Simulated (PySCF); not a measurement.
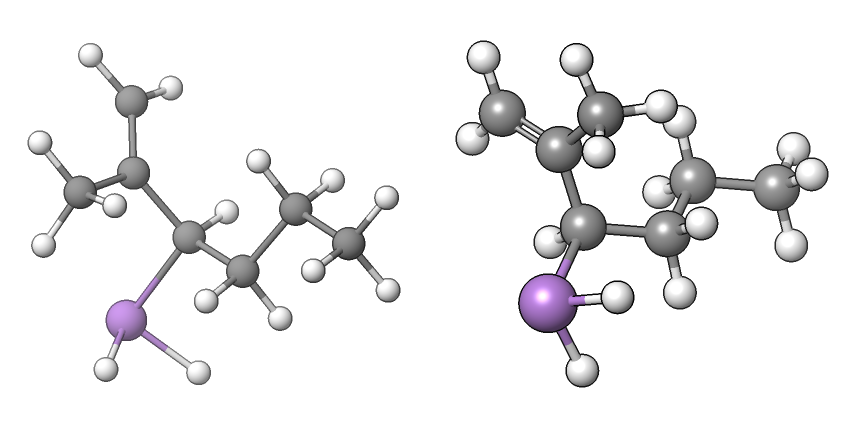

The same structure drawn twice, from different directions. Colours: carbon grey, arsenic purple, hydrogen white.

The computed structure is the end point of a PBE0-D3(BJ)/def2-SVP optimisation. No frequency run is at hand to confirm it as a minimum.

**What is the molecular formula?**

C7H15As, 23 atoms: 7 carbon, 15 hydrogen and 1 arsenic.

**Name functional groups in it.**

Among them: alkene.

**Give the symmetry (Schoenflies symbol).**

C1.

The parts below concern this one geometry. Atoms keep their numbers from picture to picture.

**Geometry**

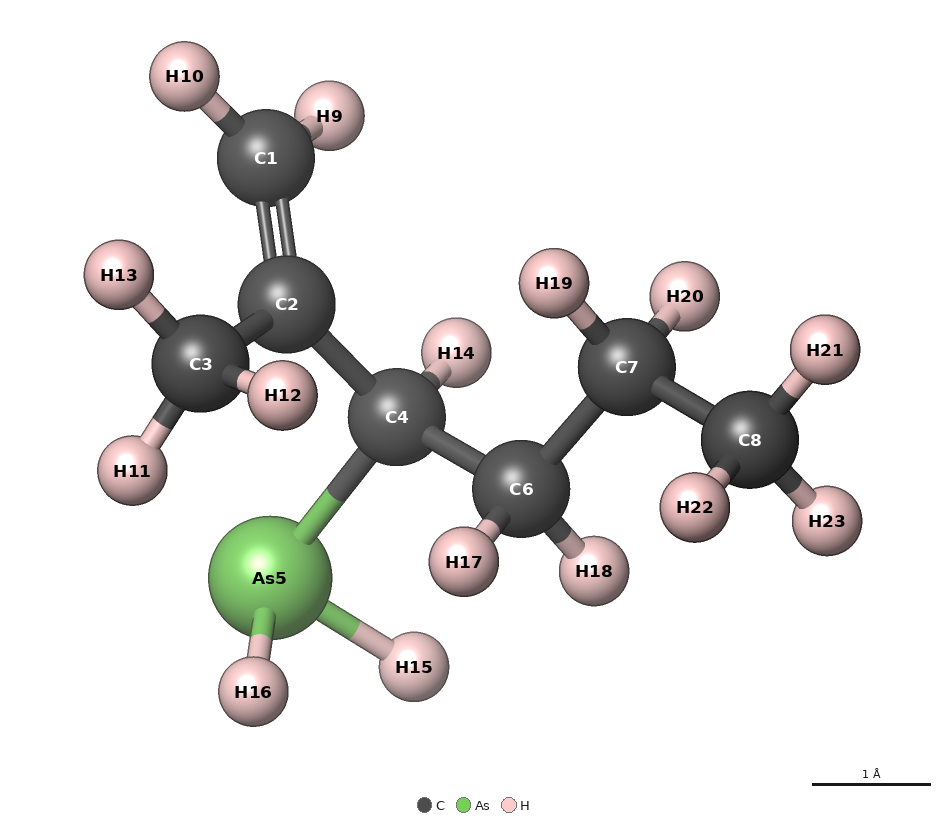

The atoms are numbered. No frequency run is at hand to confirm it as a minimum.

What are the angles C1–C2–C4, C2–C1–H10, C2–C3–H11, C2–C3–H13, C4–As5–H15, C4–As5–H16, C4–C6–C7, As5–C4–C6, C7–C6–H17, C7–C8–H21, C7–C8–H22, C8–C7–H19?

```json
{"angle": "C1–C2–C4", "degrees": "121.1"}
{"angle": "C2–C1–H10", "degrees": "121.5"}
{"angle": "C2–C3–H11", "degrees": "111.4"}
{"angle": "C2–C3–H13", "degrees": "111.3"}
{"angle": "C4–As5–H15", "degrees": "94.3"}
{"angle": "C4–As5–H16", "degrees": "95.8"}
{"angle": "C4–C6–C7", "degrees": "113.5"}
{"angle": "As5–C4–C6", "degrees": "113.4"}
{"angle": "C7–C6–H17", "degrees": "109.7"}
{"angle": "C7–C8–H21", "degrees": "111.7"}
{"angle": "C7–C8–H22", "degrees": "111.2"}
{"angle": "C8–C7–H19", "degrees": "109.9"}
```

**Quadrupole coupling**

No frequency run is at hand to confirm it as a minimum. Electric field gradients from the ground-state density, PBE0/pcSseg-1 in chloroform (IEF-PCM) (PySCF 2.14.0), non-relativistic apart from any core potentials.

Give the largest field-gradient component, the quadrupole coupling constant and the asymmetry for 75As at As5 (Q = 314 mb).

```
atom  V_zz (a.u.)  e²qQ/h (MHz)     η
 As5       −2.622        −193.4  0.10
```

**Bond orders**

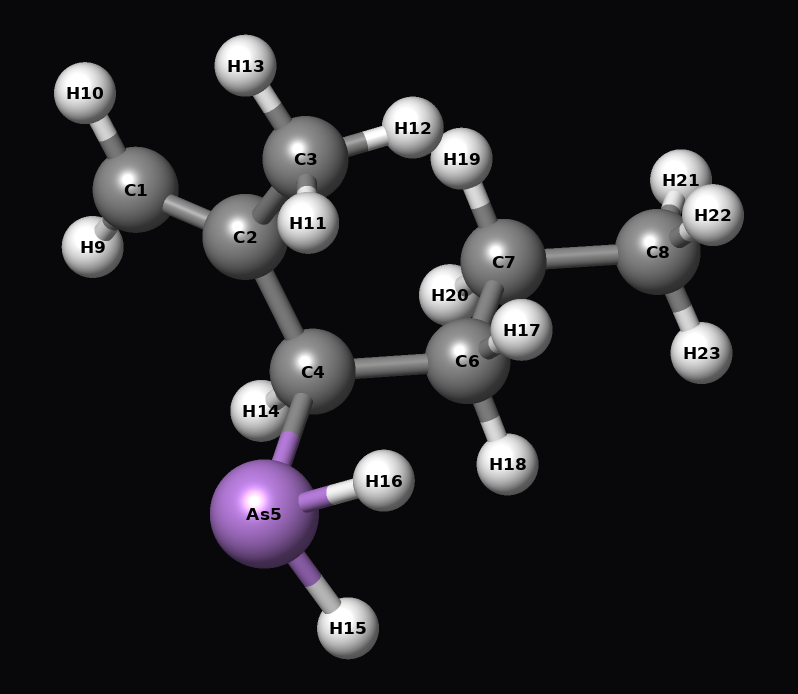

Every bond is drawn as one stick. No frequency run is at hand to confirm it as a minimum. Level of theory: PBE0/pcSseg-1 in chloroform (IEF-PCM) (PySCF 2.14.0).

**Which bond between heavy atoms has the highest Mayer bond order?**

C1–C2, 1.97, at a length of 1.339 Å.

List the Mayer bond orders of C1–C2, C2–C3, C2–C4, C4–As5, C4–C6, C6–C7, C7–C8 (bonds between heavy atoms, one of each equivalent set).

| bond | Mayer order | length (Å) |
| --- | --- | --- |
| C1–C2 | 1.97 | 1.339 |
| C2–C3 | 1.04 | 1.501 |
| C2–C4 | 0.98 | 1.508 |
| C4–As5 | 0.98 | 2.005 |
| C4–C6 | 0.99 | 1.528 |
| C6–C7 | 1.02 | 1.524 |
| C7–C8 | 1.06 | 1.520 |

**Electronic properties**

No frequency run is at hand to confirm it as a minimum. Properties computed with PBE0/pcSseg-1 in chloroform (IEF-PCM) (PySCF 2.14.0).

**Estimate the dipole moment.**

1.46 D.

**What is the HOMO energy (Kohn–Sham orbital)?**

−6.84 eV.

**What is the LUMO energy (Kohn–Sham orbital)?**

0.13 eV.

Wall time of the runs with 23 atoms in the input: PBE0/pcSseg-1 NMR shielding, 87 s; PBE0-D3(BJ)/def2-SVP geometry optimisation, 4.9 min. They ran on one thread (processor not recorded). This isn't a like-for-like benchmark.
